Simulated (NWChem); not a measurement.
Run report: C11H20O2, energy and gradient calculation

The run: energy and gradient calculation of C11H20O2, SMILES CC(C)(C)C(=O)CC(=O)C(C)(C)C. Method and program: HF/STO-3G, RHF (NWChem 7.3.0).

The run did not end well. The geometry comes from this level: PBE0-D4/def2-TZVP.

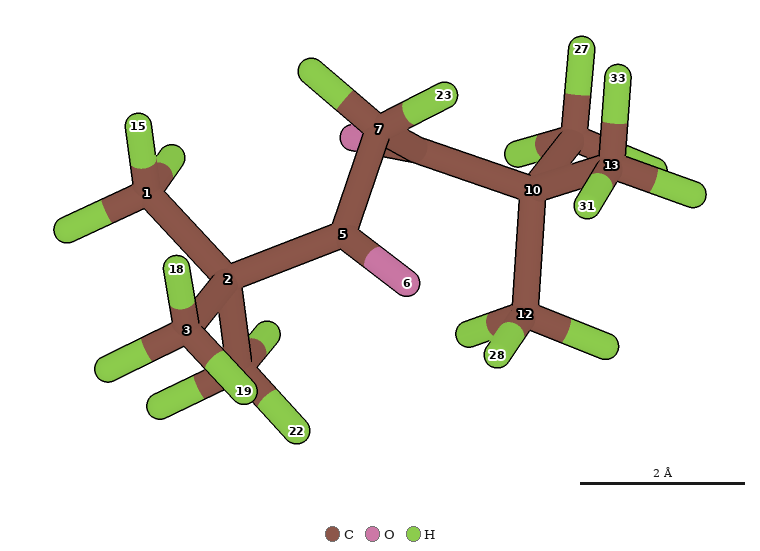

Fig. 1: The structure as given in the input (stick view, seen at a tilt; atoms are numbered from 1 in the order of the input). Bond lengths as drawn: C–C 1.52 to 1.54 Å, C–H 1.09 Å and C–O 1.21 Å.

**The input**
```
start struct
memory total 2200 mb
geometry units angstroms noautosym nocenter noautoz
   C     -2.512800     1.120800    -1.072700
   C     -2.163000     0.437400     0.244500
   C     -3.201600     0.783100     1.308600
   C     -2.134400    -1.084000     0.036500
   C     -0.780300     0.821200     0.781500
   O     -0.501400     0.653100     1.943200
   C      0.274400     1.374400    -0.170500
   C      0.995200     0.256000    -0.915100
   O      0.619200    -0.062200    -2.016400
   C      2.153600    -0.484400    -0.238700
   C      3.194700    -0.817800    -1.304200
   C      1.561500    -1.786900     0.319500
   C      2.797200     0.304800     0.896000
   H     -3.517000     0.817700    -1.379000
   H     -2.517200     2.210000    -0.973300
   H     -1.822200     0.844400    -1.871300
   H     -4.186600     0.437700     0.985700
   H     -3.257400     1.862800     1.469500
   H     -2.957500     0.311800     2.260200
   H     -3.123100    -1.419400    -0.287400
   H     -1.415200    -1.373000    -0.731900
   H     -1.885000    -1.597900     0.966700
   H      0.971900     1.948400     0.435500
   H     -0.181600     2.009700    -0.926600
   H      3.989900    -1.423600    -0.863400
   H      2.746200    -1.371200    -2.128800
   H      3.647000     0.090100    -1.711700
   H      0.823200    -1.593100     1.099700
   H      1.092800    -2.371300    -0.474500
   H      2.363700    -2.385200     0.759100
   H      2.091600     0.506200     1.703900
   H      3.625300    -0.274600     1.311800
   H      3.208800     1.254900     0.543700
end
basis spherical bse
   * library STO-3G
end
scf
   thresh 1e-08
   maxiter 80
   print medium
end
task scf gradient
```

Run as:
```bash
nwchem struct.nw > struct.out
```

**The program's output**
```
Northwest Computational Chemistry Package (NWChem) 7.3.0
             --------------------------------------------------------

           Job information
           ---------------

    nwchem branch   = 7.3.0
    use scalapack   = T
    input           = struct.nw
    prefix          = struct.
    data base       = ./struct.db
    status          = startup
    nproc           =        1

           Memory information
           ------------------

    heap     =     72089594 doubles =      550.0 Mbytes
    stack    =     72089599 doubles =      550.0 Mbytes
    global   =    144179200 doubles =     1100.0 Mbytes (distinct from heap & stack)
    total    =    288358393 doubles =     2200.0 Mbytes
    verify   = yes
    hardfail = no

           Directory information
           ---------------------

  0 permanent = .
  0 scratch   = .

                                NWChem Input Module
                                -------------------

 Scaling coordinates for geometry "geometry" by  1.889725989
 (inverse scale =  0.529177249)

                             Geometry "geometry" -> ""
                             -------------------------

 Output coordinates in angstroms (scale by  1.889725989 to convert to a.u.)

  No.       Tag          Charge          X              Y              Z
 ---- ---------------- ---------- -------------- -------------- --------------
    1 C                    6.0000    -2.51280000     1.12080000    -1.07270000
    2 C                    6.0000    -2.16300000     0.43740000     0.24450000
    3 C                    6.0000    -3.20160000     0.78310000     1.30860000
    4 C                    6.0000    -2.13440000    -1.08400000     0.03650000
    5 C                    6.0000    -0.78030000     0.82120000     0.78150000
    6 O                    8.0000    -0.50140000     0.65310000     1.94320000
    7 C                    6.0000     0.27440000     1.37440000    -0.17050000
    8 C                    6.0000     0.99520000     0.25600000    -0.91510000
    9 O                    8.0000     0.61920000    -0.06220000    -2.01640000
   10 C                    6.0000     2.15360000    -0.48440000    -0.23870000
   11 C                    6.0000     3.19470000    -0.81780000    -1.30420000
   12 C                    6.0000     1.56150000    -1.78690000     0.31950000
   13 C                    6.0000     2.79720000     0.30480000     0.89600000
   14 H                    1.0000    -3.51700000     0.81770000    -1.37900000
   15 H                    1.0000    -2.51720000     2.21000000    -0.97330000
   16 H                    1.0000    -1.82220000     0.84440000    -1.87130000
   17 H                    1.0000    -4.18660000     0.43770000     0.98570000
   18 H                    1.0000    -3.25740000     1.86280000     1.46950000
   19 H                    1.0000    -2.95750000     0.31180000     2.26020000
   20 H                    1.0000    -3.12310000    -1.41940000    -0.28740000
   21 H                    1.0000    -1.41520000    -1.37300000    -0.73190000
   22 H                    1.0000    -1.88500000    -1.59790000     0.96670000
   23 H                    1.0000     0.97190000     1.94840000     0.43550000
   24 H                    1.0000    -0.18160000     2.00970000    -0.92660000
   25 H                    1.0000     3.98990000    -1.42360000    -0.86340000
   26 H                    1.0000     2.74620000    -1.37120000    -2.12880000
   27 H                    1.0000     3.64700000     0.09010000    -1.71170000
   28 H                    1.0000     0.82320000    -1.59310000     1.09970000
   29 H                    1.0000     1.09280000    -2.37130000    -0.47450000
   30 H                    1.0000     2.36370000    -2.38520000     0.75910000
   31 H                    1.0000     2.09160000     0.50620000     1.70390000
   32 H                    1.0000     3.62530000    -0.27460000     1.31180000
   33 H                    1.0000     3.20880000     1.25490000     0.54370000

      Atomic Mass
      -----------

      C                 12.000000
      O                 15.994910
      H                  1.007825

 Effective nuclear repulsion energy (a.u.)     890.0111835550

            Nuclear Dipole moment (a.u.)
            ----------------------------
        X                 Y               Z
 ---------------- ---------------- ----------------
     3.3013513020    16.5524878792    -2.0509196154

            XYZ format geometry
            -------------------
    33
 geometry
 C                    -2.51280000     1.12080000    -1.07270000
 C                    -2.16300000     0.43740000     0.24450000
 C                    -3.20160000     0.78310000     1.30860000
 C                    -2.13440000    -1.08400000     0.03650000
 C                    -0.78030000     0.82120000     0.78150000
 O                    -0.50140000     0.65310000     1.94320000
 C                     0.27440000     1.37440000    -0.17050000
 C                     0.99520000     0.25600000    -0.91510000
 O                     0.61920000    -0.06220000    -2.01640000
 C                     2.15360000    -0.48440000    -0.23870000
 C                     3.19470000    -0.81780000    -1.30420000
 C                     1.56150000    -1.78690000     0.31950000
 C                     2.79720000     0.30480000     0.89600000
 H                    -3.51700000     0.81770000    -1.37900000
 H                    -2.51720000     2.21000000    -0.97330000
 H                    -1.82220000     0.84440000    -1.87130000
 H                    -4.18660000     0.43770000     0.98570000
 H                    -3.25740000     1.86280000     1.46950000
 H                    -2.95750000     0.31180000     2.26020000
 H                    -3.12310000    -1.41940000    -0.28740000
 H                    -1.41520000    -1.37300000    -0.73190000
 H                    -1.88500000    -1.59790000     0.96670000
 H                     0.97190000     1.94840000     0.43550000
 H                    -0.18160000     2.00970000    -0.92660000
 H                     3.98990000    -1.42360000    -0.86340000
 H                     2.74620000    -1.37120000    -2.12880000
 H                     3.64700000     0.09010000    -1.71170000
 H                     0.82320000    -1.59310000     1.09970000
 H                     1.09280000    -2.37130000    -0.47450000
 H                     2.36370000    -2.38520000     0.75910000
 H                     2.09160000     0.50620000     1.70390000
 H                     3.62530000    -0.27460000     1.31180000
 H                     3.20880000     1.25490000     0.54370000

 ==============================================================================
                                internuclear distances
 ------------------------------------------------------------------------------
       center one      |      center two      | atomic units |  angstroms
 ------------------------------------------------------------------------------
    2 C                |   1 C                |     2.88108  |     1.52460
    3 C                |   2 C                |     2.88486  |     1.52660
    4 C                |   2 C                |     2.90228  |     1.53582
    5 C                |   2 C                |     2.89537  |     1.53217
    6 O                |   5 C                |     2.27991  |     1.20648
    7 C                |   5 C                |     2.88128  |     1.52471
    8 C                |   7 C                |     2.88132  |     1.52473
    9 O                |   8 C                |     2.27983  |     1.20644
   10 C                |   8 C                |     2.89542  |     1.53219
   11 C                |  10 C                |     2.88475  |     1.52654
   12 C                |  10 C                |     2.90224  |     1.53580
   13 C                |  10 C                |     2.88120  |     1.52466
   14 H                |   1 C                |     2.06500  |     1.09275
   15 H                |   1 C                |     2.06686  |     1.09374
   16 H                |   1 C                |     2.06239  |     1.09137
   17 H                |   3 C                |     2.06473  |     1.09261
   18 H                |   3 C                |     2.06556  |     1.09305
   19 H                |   3 C                |     2.05907  |     1.08961
   20 H                |   4 C                |     2.06572  |     1.09313
   21 H                |   4 C                |     2.06249  |     1.09142
   22 H                |   4 C                |     2.06280  |     1.09159
   23 H                |   7 C                |     2.05557  |     1.08776
   24 H                |   7 C                |     2.05557  |     1.08776
   25 H                |  11 C                |     2.06460  |     1.09254
   26 H                |  11 C                |     2.05917  |     1.08966
   27 H                |  11 C                |     2.06570  |     1.09312
   28 H                |  12 C                |     2.06262  |     1.09149
   29 H                |  12 C                |     2.06287  |     1.09162
   30 H                |  12 C                |     2.06555  |     1.09304
   31 H                |  13 C                |     2.06243  |     1.09139
   32 H                |  13 C                |     2.06521  |     1.09286
   33 H                |  13 C                |     2.06683  |     1.09372
 ------------------------------------------------------------------------------
                         number of included internuclear distances:         32
 ==============================================================================

 ==============================================================================
                                 internuclear angles
 ------------------------------------------------------------------------------
        center 1       |       center 2       |       center 3       |  degrees
 ------------------------------------------------------------------------------
    2 C                |   1 C                |  14 H                |   109.19
    2 C                |   1 C                |  15 H                |   111.64
    2 C                |   1 C                |  16 H                |   111.93
   14 H                |   1 C                |  15 H                |   107.34
   14 H                |   1 C                |  16 H                |   107.83
   15 H                |   1 C                |  16 H                |   108.74
    1 C                |   2 C                |   3 C                |   110.16
    1 C                |   2 C                |   4 C                |   109.35
    1 C                |   2 C                |   5 C                |   113.43
    3 C                |   2 C                |   4 C                |   109.35
    3 C                |   2 C                |   5 C                |   108.24
    4 C                |   2 C                |   5 C                |   106.19
    2 C                |   3 C                |  17 H                |   109.62
    2 C                |   3 C                |  18 H                |   111.16
    2 C                |   3 C                |  19 H                |   111.00
   17 H                |   3 C                |  18 H                |   108.04
   17 H                |   3 C                |  19 H                |   108.86
   18 H                |   3 C                |  19 H                |   108.07
    2 C                |   4 C                |  20 H                |   109.10
    2 C                |   4 C                |  21 H                |   111.71
    2 C                |   4 C                |  22 H                |   110.81
   20 H                |   4 C                |  21 H                |   107.83
   20 H                |   4 C                |  22 H                |   108.34
   21 H                |   4 C                |  22 H                |   108.95
    2 C                |   5 C                |   6 O                |   120.74
    2 C                |   5 C                |   7 C                |   119.76
    6 O                |   5 C                |   7 C                |   119.46
    5 C                |   7 C                |   8 C                |   111.46
    5 C                |   7 C                |  23 H                |   106.69
    5 C                |   7 C                |  24 H                |   110.85
    8 C                |   7 C                |  23 H                |   110.85
    8 C                |   7 C                |  24 H                |   106.69
   23 H                |   7 C                |  24 H                |   110.36
    7 C                |   8 C                |   9 O                |   119.47
    7 C                |   8 C                |  10 C                |   119.75
    9 O                |   8 C                |  10 C                |   120.74
    8 C                |  10 C                |  11 C                |   108.24
    8 C                |  10 C                |  12 C                |   106.19
    8 C                |  10 C                |  13 C                |   113.43
   11 C                |  10 C                |  12 C                |   109.35
   11 C                |  10 C                |  13 C                |   110.16
   12 C                |  10 C                |  13 C                |   109.34
   10 C                |  11 C                |  25 H                |   109.63
   10 C                |  11 C                |  26 H                |   111.00
   10 C                |  11 C                |  27 H                |   111.16
   25 H                |  11 C                |  26 H                |   108.86
   25 H                |  11 C                |  27 H                |   108.05
   26 H                |  11 C                |  27 H                |   108.06
   10 C                |  12 C                |  28 H                |   111.72
   10 C                |  12 C                |  29 H                |   110.81
   10 C                |  12 C                |  30 H                |   109.11
   28 H                |  12 C                |  29 H                |   108.94
   28 H                |  12 C                |  30 H                |   107.83
   29 H                |  12 C                |  30 H                |   108.34
   10 C                |  13 C                |  31 H                |   111.93
   10 C                |  13 C                |  32 H                |   109.18
   10 C                |  13 C                |  33 H                |   111.64
   31 H                |  13 C                |  32 H                |   107.82
   31 H                |  13 C                |  33 H                |   108.75
   32 H                |  13 C                |  33 H                |   107.33
 ------------------------------------------------------------------------------
                            number of included internuclear angles:         60
 ==============================================================================

 Summary of "ao basis" -> "" (spherical)
 ------------------------------------------------------------------------------
       Tag                 Description            Shells   Functions and Types
 ---------------- ------------------------------  ------  ---------------------
 *                           STO-3G                   on all atoms

                      Basis "ao basis" -> "ao basis" (spherical)
                      -----
  [basis functions not shown]

 Summary of "ao basis" -> "ao basis" (spherical)
 ------------------------------------------------------------------------------
       Tag                 Description            Shells   Functions and Types
 ---------------- ------------------------------  ------  ---------------------
 C                           STO-3G                  3        5   2s1p
 O                           STO-3G                  3        5   2s1p
 H                           STO-3G                  1        1   1s

                                 NWChem SCF Module
                                 -----------------

  ao basis        = "ao basis"
  functions       =    85
  atoms           =    33
  closed shells   =    51
  open shells     =     0
  charge          =   0.00
  wavefunction    = RHF
  input vectors   = atomic
  output vectors  = ./struct.movecs
  use symmetry    = F
  symmetry adapt  = F

 Summary of "ao basis" -> "ao basis" (spherical)
 ------------------------------------------------------------------------------
       Tag                 Description            Shells   Functions and Types
 ---------------- ------------------------------  ------  ---------------------
 C                           STO-3G                  3        5   2s1p
 O                           STO-3G                  3        5   2s1p
 H                           STO-3G                  1        1   1s

 Forming initial guess at       0.1s

      Superposition of Atomic Density Guess
      -------------------------------------

 Sum of atomic energies:        -565.84789791

      Non-variational initial energy
      ------------------------------

 Total energy =    -569.172861
 1-e energy   =   -2549.512708
 2-e energy   =    1090.328664
 HOMO         =      -0.102083
 LUMO         =       0.185427

 Starting SCF solution at       1.8s

 ----------------------------------------------
         Quadratically convergent ROHF

 Convergence threshold     :          1.000E-08
 Maximum no. of iterations :           80
 Final Fock-matrix accuracy:          1.000E-10
 ----------------------------------------------

              iter       energy          gnorm     gmax       time
             ----- ------------------- --------- --------- --------
                 1     -570.4619885946  1.91D+00  5.73D-01      6.4
                 2     -570.7631773650  5.62D-01  1.68D-01     18.0
                 3     -570.8008433795  2.00D-01  7.92D-02     28.9
                 4     -570.8061301949  1.01D-02  2.20D-03     42.4
                 5     -570.8061452591  7.51D-05  3.43D-05     61.2
```

**What the run reported**

```csv
quantity,value
outcome,stopped at the time limit
basis functions,85
hardware,"1 thread of Intel Xeon @ 2.90GHz (Ice Lake), 16 GiB of memory available, shared host"
wall time,89 s
peak memory,0.097 GiB
```

**Diagnosis**

The run was cut off by its time limit, so the output is incomplete.
